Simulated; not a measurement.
# C$_{2}$H$_{6}$FNSi: what the fields show

Input

```
crystal:
  periodic: [false, false, false]
  atoms:
    - { symbol: C, position_ang: [-0.4764, 1.0196, -0.9024] }
    - { symbol: C, position_ang: [-0.0385, -0.345, -1.1251] }
    - { symbol: "N", position_ang: [0.3525, -1.2138, -0.279] }
    - { symbol: Si, position_ang: [0.5521, -0.8906, 1.4266] }
    - { symbol: F, position_ang: [1.1976, 0.5105, 1.6064] }
    - { symbol: H, position_ang: [-1.4218, 1.2234, -1.5259] }
    - { symbol: H, position_ang: [0.2694, 1.759, -1.2675] }
    - { symbol: H, position_ang: [-0.7341, 1.3136, 0.1141] }
    - { symbol: H, position_ang: [0.46002, -1.93341, -1.0221] }
    - { symbol: H, position_ang: [1.2713, -1.9613, 2.1181] }
    - { symbol: H, position_ang: [-0.9085, -0.8297, 1.9957] }
basis:
  gaussian: { orbitals: "6-31G" }
hamiltonian:
  xc: pbe
relax:
  f_tol: 0.02
  max_steps: 50
output:
  orbitals: {}
```

Command:

```sh
dft run input.yaml --threads 1 --pin off --max-ram 2048MiB --backend cpu --events-out ev --progress --plain --runs-dir out
```

The fields are those of the relaxed geometry.

All numbers below come from RKS PBE/6-31G.

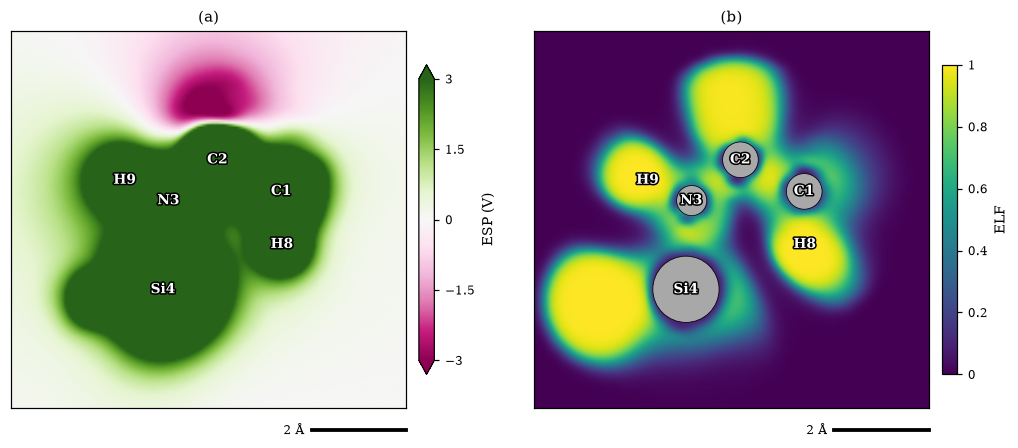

Figure 1. (a) molecular electrostatic potential; (b) electron localisation function on the plane of atoms C2, C1 and H8. Grey discs cover the atomic cores in the ELF map.

Q: What do the fields say about this system?

A: Atoms in the plane: C, N, Si and H.
C–N (1.34 Å): the ELF peaks at about 0.90 between the atoms, as expected for a covalent bond.
C–C (1.50 Å): the ELF peaks at about 0.95 between the atoms; a shared electron pair.
Si–N (1.88 Å): the ELF peaks at about 0.90 between the atoms: a shared but strongly polarised pair.
N–H (1.03 Å): the ELF climbs to about 1 towards the hydrogen, as it does in any bond to H; an ordinary covalent bond to hydrogen.
C–H (1.12 Å): the ELF climbs to about 1 towards the hydrogen (a covalent bond by its length).
In this plane, outside the dense part of the molecule, the potential is most negative (−3.5 V) near C2.

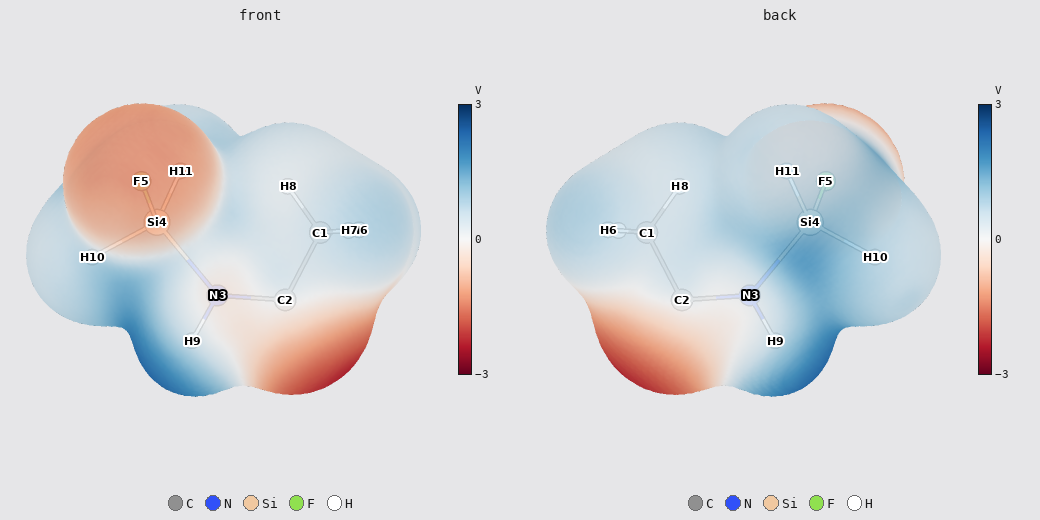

Figure 2. The molecular electrostatic potential painted on the density surface at 0.002 e/bohr³, seen from the front and from behind; the colour scale runs from red (negative) to blue (positive).

Q: Where is the surface potential most negative and most positive?

A: The most negative region (about −2.2 V) lies over C2, the most positive (about +2.2 V) over H9.

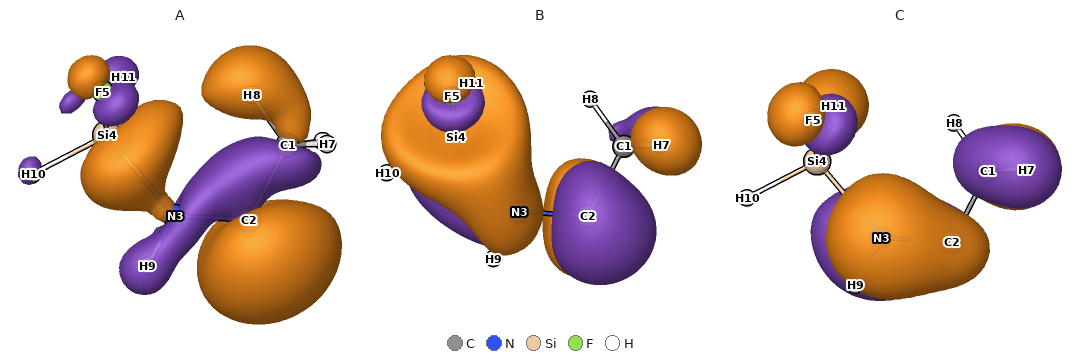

Figure 3. Three frontier orbitals at ±0.08 Å⁻³ᐟ² (orange and purple are the two phases), in no order.

Q: Which picture is the HOMO−1, the HOMO and the LUMO?

A: C is the HOMO−1 (−8.11 eV). It lies mainly on N3 (about 50 %), C2 (about 15 %) and C1 (about 10 %). A is the HOMO (−4.03 eV). By Hirshfeld shares it lies mainly on C2 (about 70 %), C1 (about 10 %), N3 (about 5 %) and Si4 (about 5 %). B is the LUMO (−1.79 eV). By Hirshfeld shares it lies mainly on C2 (about 45 %), Si4 (about 20 %), N3 (about 15 %) and F5 (about 5 %).

Q: What is the HOMO–LUMO gap?

A: 2.24 eV between the orbital energies.

The PBE/6-31G relaxation behind this (11 atoms in its input) took 46 s of wall time on one thread of Intel Xeon Platinum 8488C (Sapphire Rapids), with a peak memory of 0.18 GiB. The host was shared, and the program was a development build.
